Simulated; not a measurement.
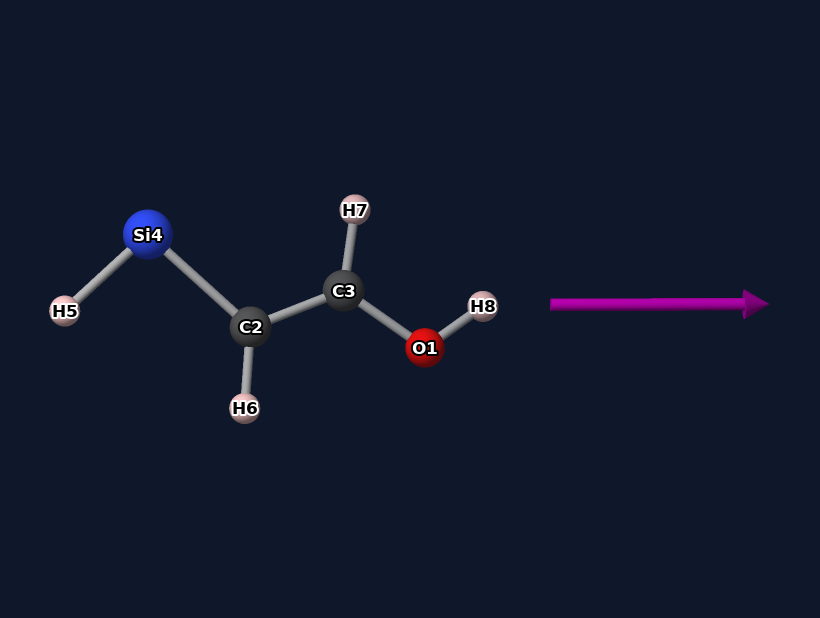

The arrow beside the molecule shows the direction of the dipole moment, from the negative to the positive end (its length means nothing). The geometry was computed by an optimisation with PBE-D4/def2-SVP. No frequency run is at hand to confirm it as a minimum. Method: RKS PBE-D4/def2-SVP.

Q: Estimate the dipole moment.

A: 3.74 D; it points from the side of H5 to the side of H8 (the outermost atoms at the two ends).

Timing: the run behind this (8 atoms in its input) took 13 s on 2 threads of Arm Neoverse V1. The host was shared, and the program was a development build.
